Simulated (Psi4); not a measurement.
# SnF2: excited-state calculation (part 1 of 2)

SnF2, SMILES [F][Sn][F], computed with EOM-CCSD/def2-SVP, RHF, core potentials def2 (Psi4 1.11).

The geometry comes from this level: GFN2-xTB.

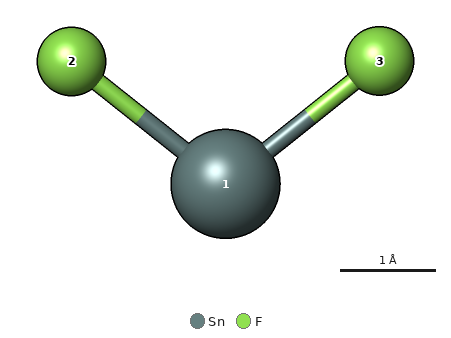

*The structure (ball-and-stick view, seen on its broad side; atoms are numbered from 1 in the order of the input). Sticks mark near contacts.*

Bond lengths as drawn: F–Sn 2.08 Å.

Input file (input.in)
```
memory 1.6 GB

molecule system {
  Sn
  F 1 r2
  F 1 r3 2 a3

  r2 = 2.076881
  r3 = 2.076445
  a3 = 102.64379
  symmetry c1
}

set {
  num_frozen_docc 6
  scf_type        pk
  roots_per_irrep [4]
}

energy('eom-ccsd/def2-SVP')
```

Machine: 1 thread of AMD EPYC (Zen 3), 24 GiB of memory available, shared host.

Command:
```bash
psi4 input.in input.out -n 1
```

Output
```
Psi4 1.11 release

   => Loading Basis Set <=

    Name: DEF2-SVP
    Role: ORBITAL
    Keyword: BASIS

    !!!  WARNING: ECP capability is in beta. Please check occupations closely.  !!!

         ---------------------------------------------------------
                                   SCF
                              RHF Reference
                        1 Threads,   1525 MiB Core
         ---------------------------------------------------------

  ==> Geometry <==

    Molecular point group: c1
    Full point group: Cs

    Geometry (in Angstrom), charge = 0, multiplicity = 1:

       Center              X                  Y                   Z               Mass
    ------------   -----------------  -----------------  -----------------  -----------------
         SN           0.243779162651     0.195203493076     0.000000000000   119.902201630000
         F            0.243779162651    -1.881677506924     0.000000000000    18.998403162730
         F           -1.782311536291     0.649714568502     0.000000000000    18.998403162730

  Running in c1 symmetry.

  Rotational constants: A =      0.34689  B =      0.16880  C =      0.11355 [cm^-1]
  Rotational constants: A =  10399.38363  B =   5060.62144  C =   3404.09615 [MHz]
  Nuclear repulsion =  114.128835826966622

  Charge       = 0
  Multiplicity = 1
  Electrons    = 40
  Nalpha       = 20
  Nbeta        = 20

  ==> Algorithm <==

  SCF Algorithm Type is PK.
  DIIS enabled.
  MOM disabled.
  Fractional occupation disabled.
  Guess Type is SAD.
  Energy threshold   = 1.00e-08
  Density threshold  = 1.00e-08
  Integral threshold = 1.00e-12

  ==> Primary Basis <==

  Basis Set: DEF2-SVP
    Blend: DEF2-SVP
    Number of shells: 22
    Number of basis functions: 54
    Number of Cartesian functions: 58
    Spherical Harmonics?: true
    Max angular momentum: 2

  Core potential: DEF2-SVP
    Number of shells: 4
    Number of ECP primitives: 18
    Number of ECP core electrons: 28
    Max angular momentum: 3

  ==> Integral Setup <==

  Using in-core PK algorithm.
   Calculation information:
      Number of atoms:                   3
      Number of AO shells:              22
      Number of primitives:             47
      Number of atomic orbitals:        58
      Number of basis functions:        54

      Integral cutoff                 1.00e-12
      Number of threads:                 1

  Performing in-core PK
  Using 2206710 doubles for integral storage.
  We computed 29381 shell quartets total.
  Whereas there are 32131 unique shell quartets.

  ==> DiskJK: Disk-Based J/K Matrices <==

    J tasked:                  Yes
    K tasked:                  Yes
    wK tasked:                  No
    Memory [MiB]:             1144
    Schwarz Cutoff:          1E-12

  Minimum eigenvalue in the overlap matrix is 7.1507678356E-02.
  Reciprocal condition number of the overlap matrix is 2.3631928421E-02.
    Using symmetric orthogonalization.

  ==> Pre-Iterations <==

  SCF Guess: Superposition of Atomic Densities via on-the-fly atomic UHF (no occupation information).

   -------------------------
    Irrep   Nso     Nmo
   -------------------------
     A         54      54
   -------------------------
    Total      54      54
   -------------------------

  ==> Iterations <==

                        Total Energy        Delta E     RMS |[F,P]|

   @RHF iter SAD:  -409.53090379697971   -4.09531e+02   0.00000e+00
   @RHF iter   1:  -411.97425195808353   -2.44335e+00   1.08706e-02 ADIIS/DIIS
   @RHF iter   2:  -412.04675562880232   -7.25037e-02   8.65331e-03 ADIIS/DIIS
   @RHF iter   3:  -412.11474802430035   -6.79924e-02   4.87588e-04 ADIIS/DIIS
   @RHF iter   4:  -412.11549848644160   -7.50462e-04   2.08977e-04 ADIIS/DIIS
   @RHF iter   5:  -412.11566920122112   -1.70715e-04   4.91618e-05 DIIS
   @RHF iter   6:  -412.11568359829681   -1.43971e-05   1.27622e-05 DIIS
   @RHF iter   7:  -412.11568458370272   -9.85406e-07   2.47988e-06 DIIS
   @RHF iter   8:  -412.11568461136085   -2.76581e-08   4.58589e-07 DIIS
   @RHF iter   9:  -412.11568461213363   -7.72786e-10   1.84470e-07 DIIS
   @RHF iter  10:  -412.11568461220168   -6.80416e-11   6.59735e-08 DIIS
   @RHF iter  11:  -412.11568461221407   -1.23919e-11   8.57759e-09 DIIS
  Energy and wave function converged.

  ==> Post-Iterations <==

    Orbital Energies [Eh]
    ---------------------

    Doubly Occupied:

       1A    -26.202727     2A    -26.202615     3A     -5.934761
       4A     -4.126471     5A     -4.119663     6A     -4.117991
       7A     -1.458048     8A     -1.452399     9A     -1.389287
      10A     -1.387174    11A     -1.383439    12A     -1.378785
      13A     -1.361795    14A     -0.657563    15A     -0.579065
      16A     -0.569871    17A     -0.566496    18A     -0.556150
      19A     -0.550725    20A     -0.425208

    Virtual:

      21A     -0.016029    22A      0.076531    23A      0.086303
      24A      0.253883    25A      0.334500    26A      0.382867
      27A      0.389758    28A      0.488675    29A      0.501560
      30A      0.518853    31A      0.563013    32A      0.704054
      33A      1.522413    34A      1.560648    35A      1.566164
      36A      1.580257    37A      1.600460    38A      1.650921
      39A      1.953443    40A      1.966337    41A      3.522996
      42A      3.535724    43A      3.536385    44A      3.538712
      45A      3.540453    46A      3.549647    47A      3.551493
      48A      3.578790    49A      3.590270    50A      3.642577
      51A     14.852255    52A     15.155186    53A     15.522521
      54A     52.192276

    Final Occupation by Irrep:
              A
    DOCC [    20 ]
    NA   [    20 ]
    NB   [    20 ]

  @RHF Final Energy:  -412.11568461221407

   => Energetics <=

    Nuclear Repulsion Energy =            114.1288358269666219
    One-Electron Energy =                -883.6485745988669578
    Two-Electron Energy =                 357.4040541596863250
    Total Energy =                       -412.1156846122140678

Computation Completed

Properties will be evaluated at   0.000000,   0.000000,   0.000000 [a0]

Properties computed using the SCF density matrix

 Multipole Moments:

 ------------------------------------------------------------------------------------
     Multipole            Electronic (a.u.)      Nuclear  (a.u.)        Total (a.u.)
 ------------------------------------------------------------------------------------

 L = 1.  Multiply by 2.5417464519 to convert [e a0] to [Debye]
 Dipole X            :         17.4779355          -16.0317746            1.4461608
 Dipole Y            :         13.9960403          -12.8372679            1.1587724
 Dipole Z            :          0.0000000            0.0000000            0.0000000
 Magnitude           :                                                    1.8531418

 ------------------------------------------------------------------------------------

	total time  =          1 seconds =       0.02 minutes
 MINTS: Wrapper to libmints.

   Calculation information:
      Number of threads:                 1
      Number of atoms:                   3
      Number of AO shells:              22
      Number of SO shells:              22
      Number of primitives:             47
      Number of atomic orbitals:        58
      Number of basis functions:        54

      Number of irreps:                  1
      Integral cutoff                 1.00e-12
      Number of functions per irrep: [  54 ]

 OEINTS: Overlap, kinetic, potential, dipole, and quadrupole integrals
         stored in file 35.

      Computing two-electron integrals...done
      Computed 420597 non-zero two-electron integrals.
        Stored in file 33.

	Wfn Parameters:
	--------------------
	Wavefunction         = CCSD
	Number of irreps     = 1
	Number of MOs        = 54
	Number of active MOs = 48
	AO-Basis             = NONE
	Semicanonical        = false
	Reference            = RHF
	Print Level          = 1

	IRREP	# MOs	# FZDC	# DOCC	# SOCC	# VIRT	# FZVR
	-----	-----	------	------	------	------	------
	 A	   54	    6	    14	    0	    34	    0
	Transforming integrals...
	IWL integrals will be deleted.
	(OO|OO)...
	Presorting SO-basis two-electron integrals.
	Sorting File: SO Ints (nn|nn) nbuckets = 1
	Constructing frozen core operators
	Starting first half-transformation.
	Sorting half-transformed integrals.
	First half integral transformation complete.
	Starting second half-transformation.
	Two-electron integral transformation complete.
	(OO|OV)...
	Starting second half-transformation.
	Two-electron integral transformation complete.
	(OO|VV)...
	Starting second half-transformation.
	Two-electron integral transformation complete.
	(OV|OO)...
	Starting first half-transformation.
	Sorting half-transformed integrals.
	First half integral transformation complete.
	Starting second half-transformation.
	Two-electron integral transformation complete.
	(OV|OV)...
	Starting second half-transformation.
	Two-electron integral transformation complete.
	(OV|VV)...
	Starting second half-transformation.
	Two-electron integral transformation complete.
	(VV|OO)...
	Starting first half-transformation.
	Sorting half-transformed integrals.
	First half integral transformation complete.
	Starting second half-transformation.
	Two-electron integral transformation complete.
	(VV|OV)...
	Starting second half-transformation.
	Two-electron integral transformation complete.
	(VV|VV)...
	Starting second half-transformation.
	Two-electron integral transformation complete.
	Frozen core energy     =   -351.44242791945896

	Size of irrep 0 of <ab|cd> integrals:      1.336 (MW) /     10.691 (MB)
	Total:                                     1.336 (MW) /     10.691 (MB)

	Size of irrep 0 of <ia|bc> integrals:      0.550 (MW) /      4.402 (MB)
	Total:                                     0.550 (MW) /      4.402 (MB)

	Size of irrep 0 of tijab amplitudes:       0.227 (MW) /      1.813 (MB)
	Total:                                     0.227 (MW) /      1.813 (MB)

	Nuclear Rep. energy          =    114.12883582696662
	SCF energy                   =   -412.11568461221407
	One-electron energy          =   -322.17217373748412
	Two-electron energy          =    147.37008121776194
	Reference energy             =   -412.11568461221452

	total time  =          1 seconds =       0.02 minutes
            **************************
            *                        *
            *        CCENERGY        *
            *                        *
            **************************

    Nuclear Rep. energy (wfn)     =  114.128835826966622
    SCF energy          (wfn)     = -412.115684612214068
    Reference energy    (file100) = -412.115684612214523

    Input parameters:
    -----------------
    Wave function   =     CCSD
    Reference wfn   =     RHF
    Brueckner       =     No
    Memory (Mbytes) =     1600.0
    Maxiter         =     50
    R_Convergence   =     1.0e-07
    E_Convergence   =     1.0e-06
    Restart         =     Yes
    DIIS            =     Yes
    AO Basis        =     NONE
    ABCD            =     NEW
    Cache Level     =     2
    Cache Type      =     LOW
    Print Level     =     1
    Num. of threads =     1
    # Amps to Print =     10
    Print MP2 Amps? =     No
    Analyze T2 Amps =     No
    Print Pair Ener =     No
    Local CC        =     No
    SCS-MP2         =     False
    SCSN-MP2        =     False
    SCS-CCSD        =     False

MP2 correlation energy -0.4687329681098950
                Solving CC Amplitude Equations
                ------------------------------
  Iter             Energy              RMS        T1Diag      D1Diag    New D1Diag    D2Diag
  ----     ---------------------    ---------   ----------  ----------  ----------   --------
     0        -0.468732968109895    0.000e+00    0.000000    0.000000    0.000000    0.137016
     1        -0.459997301742258    9.727e-02    0.015009    0.050936    0.050936    0.167364
     2        -0.473077992434206    4.432e-02    0.013156    0.043801    0.043801    0.178585
     3        -0.478154388603722    2.082e-02    0.016762    0.058873    0.058873    0.189400
     4        -0.478093137425769    5.935e-03    0.017795    0.063015    0.063015    0.190770
     5        -0.477892430287782    2.795e-03    0.018294    0.066042    0.066042    0.190494
     6        -0.477939142106884    1.105e-03    0.018512    0.067444    0.067444    0.190312
     7        -0.477947263337447    4.491e-04    0.018584    0.068057    0.068057    0.190196
     8        -0.477938928940479    1.670e-04    0.018599    0.068262    0.068262    0.190145
     9        -0.477943108839954    6.002e-05    0.018599    0.068307    0.068307    0.190144
    10        -0.477942574185953    2.340e-05    0.018599    0.068325    0.068325    0.190146
    11        -0.477942187754890    7.779e-06    0.018598    0.068326    0.068326    0.190146
    12        -0.477942068734752    2.678e-06    0.018598    0.068328    0.068328    0.190146
    13        -0.477941992699315    1.086e-06    0.018598    0.068328    0.068328    0.190146
    14        -0.477941959266646    3.779e-07    0.018598    0.068328    0.068328    0.190146
    15        -0.477941951745584    1.542e-07    0.018598    0.068328    0.068328    0.190146
    16        -0.477941952556915    6.796e-08    0.018598    0.068328    0.068328    0.190146

    Iterations converged.

    Largest TIA Amplitudes:
             10   0         0.0671322688
              8   1         0.0412384000
              7   2         0.0351714491
              9   2        -0.0268851228
              7   5         0.0139913467
              8   6         0.0135717144
             11   8         0.0113739117
             10   7        -0.0105940211
              9   9        -0.0105109594
             12   1        -0.0094234987

    Largest TIjAb Amplitudes:
     13  13   0   0        -0.0818769367
     13  13   1   1        -0.0609780606
     13  13   2   2        -0.0439058308
      7  13   0   0        -0.0407235404
     13   7   0   0        -0.0407235404
     13  13   1   6        -0.0322407816
     13  13   6   1        -0.0322407816
     13  13   0   7        -0.0297827564
     13  13   7   0        -0.0297827564
     13  13   0   4        -0.0283195952

    SCF energy       (wfn)                    = -412.115684612214068
    Reference energy (file100)                = -412.115684612214523

    Opposite-spin MP2 correlation energy      =   -0.340137103446261
    Same-spin MP2 correlation energy          =   -0.128595864663634
    Singles MP2 correlation energy            =   -0.000000000000000
    MP2 correlation energy                    =   -0.468732968109895
      * MP2 total energy                      = -412.584417580324441

    Opposite-spin CCSD correlation energy     =   -0.364923939465490
    Same-spin CCSD correlation energy         =   -0.113018013091425
    Singles CCSD correlation energy           =    0.000000000000000
    CCSD correlation energy                   =   -0.477941952556915
      * CCSD total energy                     = -412.593626564771455

			**************************
			*                        *
			*         CCHBAR         *
			*                        *
			**************************

	**********************************************************
	*  CCEOM: An Equation of Motion Coupled Cluster Program  *
	**********************************************************
```

The Psi4 run behind this (3 atoms in its input) took 36 s on one thread of AMD EPYC 7B13 (Zen 3). The machine was shared with other jobs.
